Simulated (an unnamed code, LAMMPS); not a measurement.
# Glassy 62P2O5-14Al2O3-24BaO (mol %) (160 atoms): support functions against a reference, part 2 of 3

Wanted: errors and times of a linear-scaling basis for glassy 62P2O5-14Al2O3-24BaO (mol %) (160 atoms). A setting counts as converged where the r.m.s. difference of forces stays under 1 % of the r.m.s. force.

unnamed code; Kohn-Sham DFT, PBE, PAW (set soft_2), plane waves.

The cell: 36 P, 8 Al, 7 Ba and 109 O. The quench rate of 30 K/ps far exceeds what a furnace or splat quench reaches. The network of bonds at the start is that of the classical potential that made the cell. Only the Γ point is sampled, in a cell whose shortest periodic width is 13 Å. The levels lack spin–orbit coupling.

So far. Step 4 (Support functions low): Forces differ from the reference by 1.3 meV/Å r.m.s., 0.085 % of their size, well within a tolerance of 1 %; the energy by -5.4 meV/atom. It took 1.9 min and 14 cycles; the reference's time can't be set against it, since the two runs asked for unlike analyses.

**5. Support functions medium**

With localised support functions most steps grow linearly with size, though the diagonalisation grows faster unless the density matrix is cut; this run measures error and cost at this size. Besides, the program derives a nominal cutoff of 464 eV for this run, against the reference's 420.

This step: Kohn-Sham DFT, PBE, PAW (set soft_2), localised support functions (medium) (unnamed code).

Input file input.yaml:

```yaml
crystal:
  lattice:
    - [13.25568, 0.0, 0.0]
    - [0.0, 13.25568, 0.0]
    - [0.0, 0.0, 13.25568]
  atoms:
    [... the 160 atom lines of step 3 ...]
kpoints:
  mp_grid: { grid: [1, 1, 1] }
hamiltonian:
  xc: pbe
scf:
  occupations: { method: fixed }
  eigensolver: { kind: { support_functions: { accuracy: medium } } }
  max_iter: 150
output:
  forces: true
  eigenvalues: true
```

Started as:

```sh
$ dft run input.yaml --threads 8 --pin off --max-ram 15872MiB --backend cpu --events-out ev --progress --plain --runs-dir out
```

Numbers of over 12 decimals in the logs are rounded to 6 here.

Log:

```text
[...]
Warning: basis.ecutwfc = 464 eV, auto-derived: no grid that the accuracy of the support functions lays serves the files at the lower one that their records recommend; a deck with other species or settings can derive another value
[...]
Crystal: 160 atoms, lattice volume = 2329.196 Å³
Basis set: ecut = 464 eV, 52923 PW (Γ), exchange–correlation on 240×240×240 points (8 copies of the dense FFT grid, shifted against one another)
Bands: 557, of which v1, the nominal top of the filled ones, is band 464 counted from 1 (463 counted from 0)
Symmetry: 1 space group operations
k-points: 1
[...]
SCF iter   1: F=—  HF=-135005.748241 eV  |F-HF|=—  |Δ(HF+E_count)|=         —  Δρ=1.12e-1  dr2=3.35e2  ethr=1.00e-1
[...]
SCF iter  15: F=—  HF=-135082.680407 eV  |F-HF|=—  |Δ(HF+E_count)|=   4.29e-3  Δρ=1.48e-5  dr2=6.47e-6  ethr=1.82e-9  κ⁻¹=2.4e-5(r=7)
SCF iter  16: F=-135082.680405 eV  HF=-135082.680405 eV  |F-HF|=8.15e-7  |Δ(HF+E_count)|=   1.50e-6  Δρ=4.46e-6  dr2=1.32e-6  ethr=6.98e-10
SCF 1 converged in 16 iterations: F = -135082.742351 eV  dr2 = 1.32e-6
[...]
SCF converged after 16 iterations
[...]
Free energy (F): -135082.742351 eV
[...]
Internal energy: -135082.742351 eV  (E = F + TS)
E sigma→0 (E₀):  -135082.742351 eV
Fermi energy:    4.687379 eV
[...]
Σ components = -135082.742351   (vs F -135082.742351, Δ=0.00e0)
--- Forces (eV/Å), atoms counted from 1 ---
  atom   1  P     -0.68089045    -1.13686274    -2.61227280
  atom   2  P     -3.47994211     2.59043047     0.88279942
  atom   3  P      3.25716049    -3.62830060    -1.26064335
  atom   4  P     -0.79771225     5.33359191     2.02785634
[...]
atom 160  O      1.54053113     3.08575813     1.38933245
  max |Σ_I F_I| component: 2.58e-3 eV/Å
--- Band table (eV) ---
[...]
```

Elapsed: 3.3 min, on 8 threads of Intel Xeon Platinum 8175M at 2.50GHz (Skylake/Cascade Lake), shared host; peak memory 8 GiB; 25 min of CPU time.

Keys that differ from the reference: support_functions.accuracy = "medium" and scf.max_iter = 150.

Forces differ from the reference by 1.0 meV/Å r.m.s., 0.068 % of their size, well within a tolerance of 1 %; the energy by -5.5 meV/atom. It took 3.3 min and 16 cycles; the reference's time can't be set against it, since the two runs asked for unlike analyses.

**6. Support functions medium, spacing 0.33 Å**

The grid spacing sets how fine a wave the support functions can hold. Besides, the program derives a nominal cutoff of 464 eV for this run, against the reference's 420.

input.yaml, the sections that differ from step 5:

```yaml
scf:
  occupations: { method: fixed }
  eigensolver: { kind: { support_functions: { accuracy: medium, spacing: 0.33 } } }
  max_iter: 150
# crystal, kpoints, hamiltonian, output: as in step 5
```

Log:

```text
[...]
Crystal: 160 atoms, lattice volume = 2329.196 Å³
Basis set: ecut = 464 eV, 52923 PW (Γ), exchange–correlation on 192×192×192 points (8 copies of the dense FFT grid, shifted against one another)
Bands: 557, of which v1, the nominal top of the filled ones, is band 464 counted from 1 (463 counted from 0)
Symmetry: 1 space group operations
k-points: 1
[...]
SCF iter   1: F=—  HF=-135003.452075 eV  |F-HF|=—  |Δ(HF+E_count)|=         —  Δρ=1.12e-1  dr2=3.37e2  ethr=1.00e-1
[...]
SCF iter  16: F=-135083.799199 eV  HF=-135083.799199 eV  |F-HF|=7.63e-7  |Δ(HF+E_count)|=   8.58e-7  Δρ=3.78e-6  dr2=1.27e-6  ethr=5.36e-10
SCF 1 converged in 16 iterations: F = -135083.879888 eV  dr2 = 1.27e-6
[...]
SCF converged after 16 iterations
[...]
Free energy (F): -135083.879888 eV
[...]
Internal energy: -135083.879888 eV  (E = F + TS)
E sigma→0 (E₀):  -135083.879888 eV
Fermi energy:    4.687107 eV
[...]
--- Forces (eV/Å), atoms counted from 1 ---
  atom   1  P     -0.68000988    -1.13748141    -2.62168609
  atom   2  P     -3.47966823     2.58694761     0.87655323
  atom   3  P      3.25993007    -3.61736616    -1.26280509
  atom   4  P     -0.79068560     5.33249721     2.01706337
  atom   5  P      2.03390888    -1.21319984     0.33549575
  atom   6  P     -1.46010598    -0.33110603     1.42955531
  atom   7  P      2.08515158    -0.71448006     0.84577106
  atom   8  P      0.56420724     1.85468790    -0.77631216
  atom   9  P     -2.57356138     1.38959602     2.00650258
  atom  10  P      2.76357782     2.37178477     1.29647342
  atom  11  P     -3.48128796     1.57068810     1.07529433
  atom  12  P      4.82655440     0.52005505    -3.62775396
  atom  13  P      1.44486640     0.48145104     1.63356509
  atom  14  P      0.35863426    -0.91354355     2.23660442
[...]
atom 159  O      1.35824446     0.04422291     0.25722114
  atom 160  O      1.49324827     3.08282492     1.33563862
  max |Σ_I F_I| component: 9.19e-1 eV/Å
--- Band table (eV) ---
[...]
```

Run time: 81 s. Hardware: 8 threads; peak memory 3.5 GiB; 10 min of CPU time.

The program notes that the forces don't sum to zero within tolerance and the grid leaves an egg-box force.

Forces differ from the reference by 30 meV/Å r.m.s., 2.0 % of their size, over a tolerance of 1 %; the energy by -13 meV/atom. It took 81 s and 16 cycles; the reference's time can't be set against it, since the two runs asked for unlike analyses. The setting is coarser than the default on purpose.

**7. Support functions medium, spacing 0.275 Å**

The grid spacing sets how fine a wave the support functions can hold. Besides, the program derives a nominal cutoff of 464 eV for this run, against the reference's 420.

input.yaml, the sections that differ from step 6:

```yaml
scf:
  occupations: { method: fixed }
  eigensolver: { kind: { support_functions: { accuracy: medium, spacing: 0.275 } } }
  max_iter: 150
# crystal, kpoints, hamiltonian, output: as in step 6
```

Log:

```text
[...]
Crystal: 160 atoms, lattice volume = 2329.196 Å³
Basis set: ecut = 464 eV, 52923 PW (Γ), exchange–correlation on 192×192×192 points (8 copies of the dense FFT grid, shifted against one another)
Bands: 557, of which v1, the nominal top of the filled ones, is band 464 counted from 1 (463 counted from 0)
Symmetry: 1 space group operations
k-points: 1
[...]
SCF iter   1: F=—  HF=-135004.697162 eV  |F-HF|=—  |Δ(HF+E_count)|=         —  Δρ=1.12e-1  dr2=3.37e2  ethr=1.00e-1
[...]
SCF iter  16: F=-135083.428851 eV  HF=-135083.428852 eV  |F-HF|=1.05e-6  |Δ(HF+E_count)|=   6.25e-7  Δρ=4.86e-6  dr2=1.60e-6  ethr=6.62e-10
SCF 1 converged in 16 iterations: F = -135083.508204 eV  dr2 = 1.60e-6
[...]
SCF converged after 16 iterations
[...]
Free energy (F): -135083.508204 eV
[...]
Internal energy: -135083.508204 eV  (E = F + TS)
E sigma→0 (E₀):  -135083.508204 eV
Fermi energy:    4.684668 eV
[...]
--- Forces (eV/Å), atoms counted from 1 ---
  atom   1  P     -0.68295534    -1.13411766    -2.60084529
  atom   2  P     -3.47835830     2.59244848     0.88970830
  atom   3  P      3.25986289    -3.62558724    -1.26230861
  atom   4  P     -0.79838458     5.33172129     2.02370631
  atom   5  P      2.03010924    -1.18438688     0.34298235
  atom   6  P     -1.47790326    -0.32608789     1.44015582
  atom   7  P      2.08366165    -0.72488513     0.82199576
  atom   8  P      0.57349802     1.84868882    -0.76063706
  atom   9  P     -2.57486420     1.38090149     1.99866169
  atom  10  P      2.77323205     2.36568866     1.29234242
  atom  11  P     -3.47316562     1.57380447     1.07793965
  atom  12  P      4.82134582     0.53932178    -3.62373915
  atom  13  P      1.43767637     0.46635927     1.63087014
  atom  14  P      0.34145847    -0.91947787     2.23160035
[...]
atom 159  O      1.39340815    -0.01286217     0.31300036
  atom 160  O      1.54044715     3.08759824     1.39890673
  max |Σ_I F_I| component: 4.71e-2 eV/Å
--- Band table (eV) ---
[...]
```

The job ended after 85 s (8 threads; peak memory 4 GiB; 11 min of CPU time).

Forces differ from the reference by 7.3 meV/Å r.m.s., 0.49 % of their size, within a tolerance of 1 %; the energy by -10 meV/atom. It took 85 s and 16 cycles; the reference's time can't be set against it, since the two runs asked for unlike analyses. The setting is coarser than the default on purpose.

**8. Support functions medium, spacing 0.238 Å**

The grid spacing sets how fine a wave the support functions can hold. Besides, the program derives a nominal cutoff of 464 eV for this run, against the reference's 420.

input.yaml, the sections that differ from step 7:

```yaml
scf:
  occupations: { method: fixed }
  eigensolver: { kind: { support_functions: { accuracy: medium, spacing: 0.238 } } }
  max_iter: 150
# crystal, kpoints, hamiltonian, output: as in step 7
```

Log:

```text
[...]
Crystal: 160 atoms, lattice volume = 2329.196 Å³
Basis set: ecut = 464 eV, 52923 PW (Γ), exchange–correlation on 192×192×192 points (8 copies of the dense FFT grid, shifted against one another)
Bands: 557, of which v1, the nominal top of the filled ones, is band 464 counted from 1 (463 counted from 0)
Symmetry: 1 space group operations
k-points: 1
[...]
SCF iter   1: F=—  HF=-135005.306624 eV  |F-HF|=—  |Δ(HF+E_count)|=         —  Δρ=1.12e-1  dr2=3.36e2  ethr=1.00e-1
[...]
SCF iter  16: F=-135083.045800 eV  HF=-135083.045801 eV  |F-HF|=6.80e-7  |Δ(HF+E_count)|=   1.59e-6  Δρ=3.76e-6  dr2=1.15e-6  ethr=6.98e-10
SCF 1 converged in 16 iterations: F = -135083.118372 eV  dr2 = 1.15e-6
[...]
SCF converged after 16 iterations
[...]
Free energy (F): -135083.118372 eV
[...]
Internal energy: -135083.118372 eV  (E = F + TS)
E sigma→0 (E₀):  -135083.118372 eV
Fermi energy:    4.687031 eV
[...]
--- Forces (eV/Å), atoms counted from 1 ---
  atom   1  P     -0.68157426    -1.13605397    -2.60638412
  atom   2  P     -3.48035952     2.59031726     0.88019215
  atom   3  P      3.25724968    -3.62684022    -1.26070249
  atom   4  P     -0.79910366     5.33702330     2.02574674
  atom   5  P      2.02728697    -1.18004304     0.34124634
  atom   6  P     -1.47717801    -0.32494227     1.43160863
  atom   7  P      2.08490368    -0.72854703     0.82635758
  atom   8  P      0.57167115     1.84920457    -0.76607992
  atom   9  P     -2.57735997     1.38156929     1.99808088
  atom  10  P      2.77448642     2.36886286     1.28658809
  atom  11  P     -3.47676080     1.57361435     1.07722817
  atom  12  P      4.82127819     0.53125091    -3.62265737
  atom  13  P      1.43966939     0.46378388     1.62770582
  atom  14  P      0.34455404    -0.91922461     2.23521758
[...]
atom 159  O      1.38093688    -0.00698704     0.30220105
  atom 160  O      1.54056063     3.08559059     1.39117001
  max |Σ_I F_I| component: 1.09e-2 eV/Å
--- Band table (eV) ---
[...]
```

Elapsed: 86 s, on 8 threads; peak memory 4.4 GiB; 11 min of CPU time.

Forces differ from the reference by 1.7 meV/Å r.m.s., 0.12 % of their size, well within a tolerance of 1 %; the energy by -7.8 meV/atom. It took 86 s and 16 cycles; the reference's time can't be set against it, since the two runs asked for unlike analyses. The setting is coarser than the default on purpose.

**9. Support functions medium, spacing 0.211 Å**

The grid spacing sets how fine a wave the support functions can hold. Besides, the program derives a nominal cutoff of 464 eV for this run, against the reference's 420.

input.yaml, the sections that differ from step 8:

```yaml
scf:
  occupations: { method: fixed }
  eigensolver: { kind: { support_functions: { accuracy: medium, spacing: 0.211 } } }
  max_iter: 150
# crystal, kpoints, hamiltonian, output: as in step 8
```

Log:

```text
[...]
Crystal: 160 atoms, lattice volume = 2329.196 Å³
Basis set: ecut = 464 eV, 52923 PW (Γ), exchange–correlation on 192×192×192 points (8 copies of the dense FFT grid, shifted against one another)
Bands: 557, of which v1, the nominal top of the filled ones, is band 464 counted from 1 (463 counted from 0)
Symmetry: 1 space group operations
k-points: 1
[...]
SCF iter   1: F=—  HF=-135005.464298 eV  |F-HF|=—  |Δ(HF+E_count)|=         —  Δρ=1.12e-1  dr2=3.35e2  ethr=1.00e-1
[...]
SCF iter  15: F=—  HF=-135082.642218 eV  |F-HF|=—  |Δ(HF+E_count)|=   5.01e-3  Δρ=1.22e-5  dr2=5.87e-6  ethr=1.58e-9  κ⁻¹=3.3e-5(r=7)
SCF iter  16: F=-135082.642216 eV  HF=-135082.642217 eV  |F-HF|=8.58e-7  |Δ(HF+E_count)|=   1.22e-6  Δρ=3.61e-6  dr2=1.41e-6  ethr=6.32e-10
SCF 1 converged in 16 iterations: F = -135082.716237 eV  dr2 = 1.41e-6
[...]
SCF converged after 16 iterations
[...]
Free energy (F): -135082.716237 eV
[...]
Internal energy: -135082.716237 eV  (E = F + TS)
E sigma→0 (E₀):  -135082.716237 eV
Fermi energy:    4.687736 eV
[...]
Σ components = -135082.716237   (vs F -135082.716237, Δ=0.00e0)
--- Forces (eV/Å), atoms counted from 1 ---
  atom   1  P     -0.68052491    -1.13616098    -2.61145980
  atom   2  P     -3.47929768     2.59081960     0.88210414
  atom   3  P      3.25789275    -3.62859196    -1.25999606
  atom   4  P     -0.79897318     5.33339317     2.02716707
[...]
atom 160  O      1.54015162     3.08585210     1.38890902
  max |Σ_I F_I| component: 4.39e-3 eV/Å
--- Band table (eV) ---
[...]
```

It took 2.1 min on 8 threads; peak memory 5.5 GiB; 16 min of CPU time.

Keys that differ from the reference: support_functions.accuracy = "medium", support_functions.spacing = 0.211 and scf.max_iter = 150.

Forces differ from the reference by 1.1 meV/Å r.m.s., 0.077 % of their size, well within a tolerance of 1 %; the energy by -5.3 meV/atom. It took 2.1 min and 16 cycles; the reference's time can't be set against it, since the two runs asked for unlike analyses.

**10. What each setting buys**

Each row is set against the plane-wave reference (Kohn-Sham DFT, PBE, PAW (set soft_2), plane waves; r.m.s. force component 1.48 eV/Å). Energies are set beside the reference only for runs with its functional, potentials and electron count. Times are for 8 threads of Intel Xeon Platinum 8175M at 2.50GHz (Skylake/Cascade Lake), shared host. The reference's time includes the DOS, ELF, the stress and grids, which some other runs skip.

| run | Δ force, r.m.s. (meV/Å) | share of r.m.s. force (%) | Δ energy (meV/atom) | Δ gap (eV) | cycles | time | host memory (GiB) |
| --- | --- | --- | --- | --- | --- | --- | --- |
| reference | - | - | - | - | 11 | 43 s | 3.9 |
| support functions low | 1.25 | 0.0845 | -5.44 | -0.0025 | 14 | 1.9 min | 5.5 |
| support functions medium | 1.01 | 0.0683 | -5.48 | -0.003 | 16 | 3.3 min | 8.0 |
| support functions medium, spacing 0.33 Å | 30.0 | 2.03 | -12.6 | -0.0022 | 16 | 81 s | 3.5 |
| support functions medium, spacing 0.275 Å | 7.31 | 0.494 | -10.3 | 2.0e-4 | 16 | 85 s | 4.0 |
| support functions medium, spacing 0.238 Å | 1.71 | 0.115 | -7.83 | -0.0024 | 16 | 86 s | 4.4 |
| support functions medium, spacing 0.211 Å | 1.13 | 0.0766 | -5.32 | -0.0034 | 16 | 2.1 min | 5.5 |

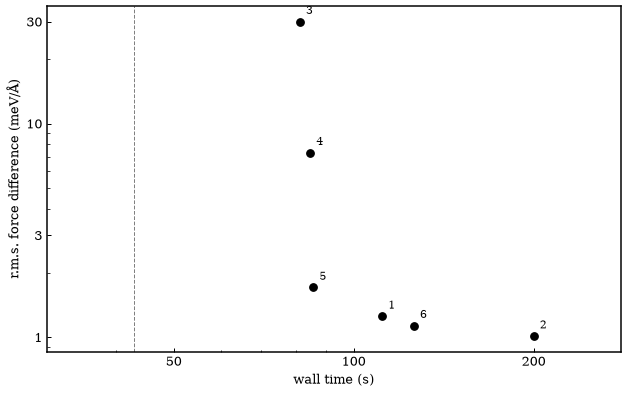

Force difference from the reference against wall time; the dashed line marks the reference's time. Points: 1 support functions low; 2 support functions medium; 3 support functions medium, spacing 0.33 Å; 4 support functions medium, spacing 0.275 Å; 5 support functions medium, spacing 0.238 Å; 6 support functions medium, spacing 0.211 Å.

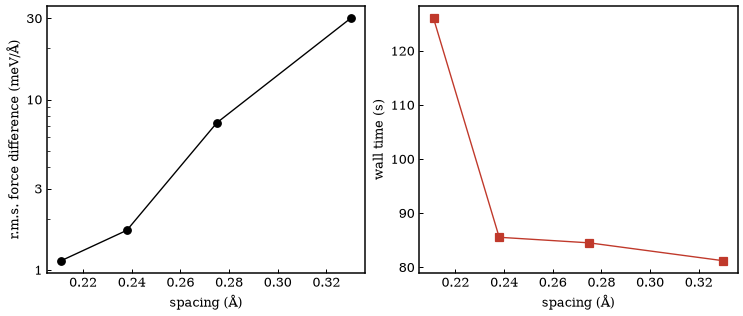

Force difference and time against the spacing.

(Part 2 of 3 ends here.)

[Logs are printed without paths, hosts, clocks, repeated set-up lines and the standing remarks that a program may print on its own settings, such as how far it seeks lower states.]

[Hosts, paths, dates, database ids (printed as entryN), source tags and the programs' standing remarks are cut or masked in the printed files.]
